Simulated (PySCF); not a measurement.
BrH₇Si₃ (SMILES [SiH3][SiH2][SiH2]Br)

```csv
atom,x (Å),y (Å),z (Å)
Si,-1.9558,-0.1380,0.6562
Si,-0.1317,-0.5267,-0.7116
Si,1.7777,0.6464,-0.1055
Br,3.6036,-0.6290,-0.2891
H,-2.1951,1.3034,0.7748
H,-1.7313,-0.6488,2.0092
H,-3.1797,-0.7484,0.1423
H,0.2252,-1.9525,-0.7723
H,-0.4023,-0.1653,-2.1136
H,1.8456,1.0556,1.2965
H,2.1492,1.8059,-0.9127
```

Geometry: GFN2-xTB.

These are results of PBE0/def2-SVPD, SCF density, gas phase in PySCF 2.14.0, not measurements.

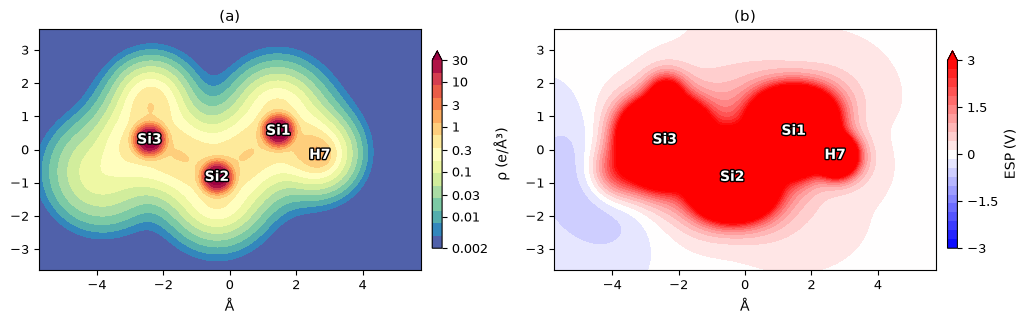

Figure 1. (a) electron density; (b) electrostatic potential on the plane of atoms Si1, Si2 and Si3.

### What do the fields say about this system?

- The plane passes through Si and H nuclei.
- Si–Si (2.31 Å): the density is about 0.65 e/Å³ at the midpoint.
- Si–H (1.46 Å): the density is about 0.79 e/Å³ at the midpoint.
- In this plane, outside the dense part of the molecule, the potential is most negative (−0.6 V) near Br4, which lies off the plane.

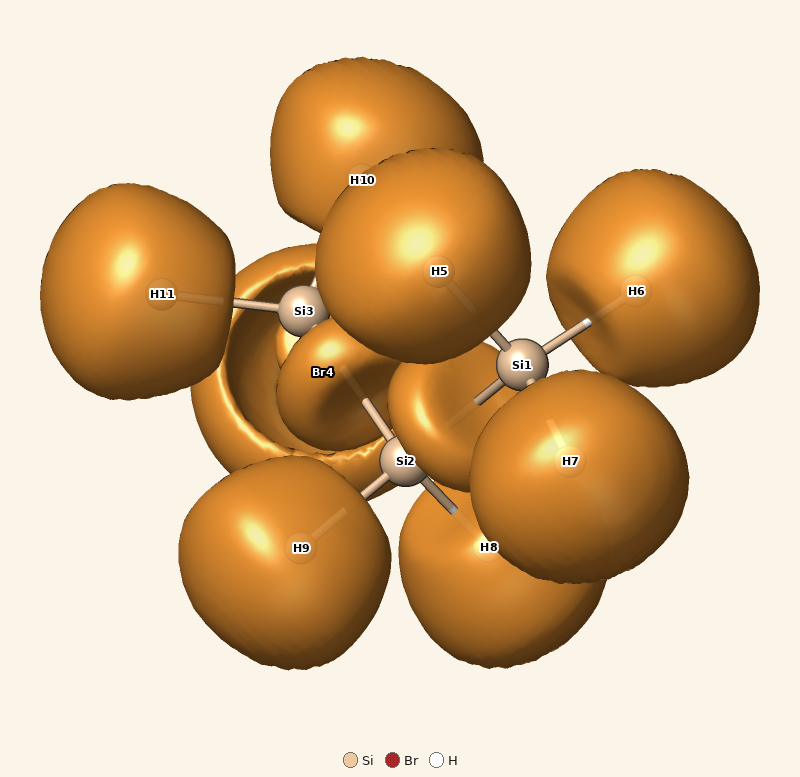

Figure 2. Isosurface of the ELF at 0.8 (orange), seen at an oblique angle. Only the valence region is drawn (cores and ρ < 0.01 e/Å³ removed).

### Where are the electrons localised?

At this value the surface marks out one region between bonded Br–Si atoms (shared pairs), two regions between bonded Si–Si atoms (shared pairs), seven regions around hydrogen nuclei and one ring or bowl of non-bonding electrons around Br. Profiles from the grid: Si–Br (2.23 Å): the ELF peaks at about 0.85 between the atoms, as expected for a shared but strongly polarised pair. Si–Si (2.31 Å): the ELF peaks at about 1 between the atoms (a shared electron pair).

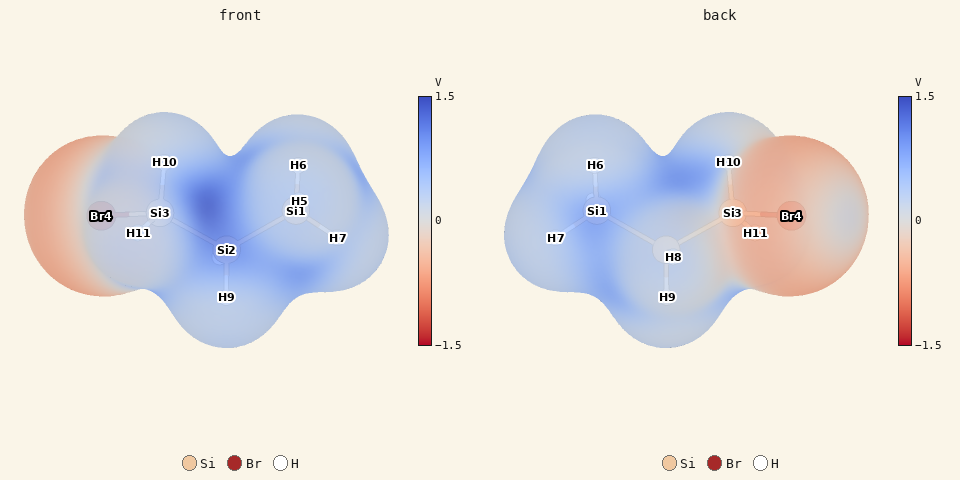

Figure 3. The molecular electrostatic potential painted on the density surface at 0.001 e/bohr³, seen from the front and from behind; the colour scale runs from red (negative) to blue (positive).

### Which sites attract a positive test charge, and which a negative one?

A positive charge is drawn to the negative regions and a negative charge to the positive ones. The most negative region (about −0.6 V, or −14 kcal/mol for a unit charge) lies over Br4, the most positive (about +1.2 V, or +28 kcal/mol for a unit charge) over Si3.

The TDDFT PBE0/def2-SVPD run behind this (11 atoms in its input) took 23 s of wall time on one thread of Arm Neoverse V1, with a peak memory of 0.66 GiB. The host was shared with other jobs, which can slow a run.
